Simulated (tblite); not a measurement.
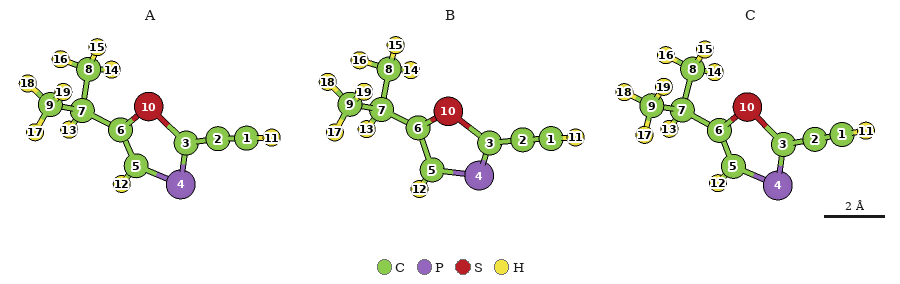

3 geometries from one relaxation of C$_{8}$H$_{9}$PS, in shuffled order. Style: ball-and-stick. Shown at a tilt.

Method: tblite 0.8.0, GFN2-xTB geometry optimisation, gas phase. 

Order the frames from highest to lowest energy.

B, A, C. They are steps 0, 8, 76, at +446.1 kJ/mol, +16.5 kJ/mol relative to the last. Over 76 geometry steps the energy falls by 446.1 kJ/mol. H17 moves most after the best rigid fit: 0.43 Å. Largest moves by element: H 0.43 Å, P 0.41 Å, C 0.36 Å, S 0.17 Å. Some distances before and after: P4–S10 2.458 → 2.961 Å, C3–P4 1.501 → 1.725 Å, C5–C6 1.575 → 1.356 Å, P4–C5 1.894 → 1.763 Å. Bond angles that change, for instance: C3–P4–C5 118.6° → 92.7°, P4–C3–S10 96.8° → 117.5°, P4–C5–C6 98.6° → 119.1°.
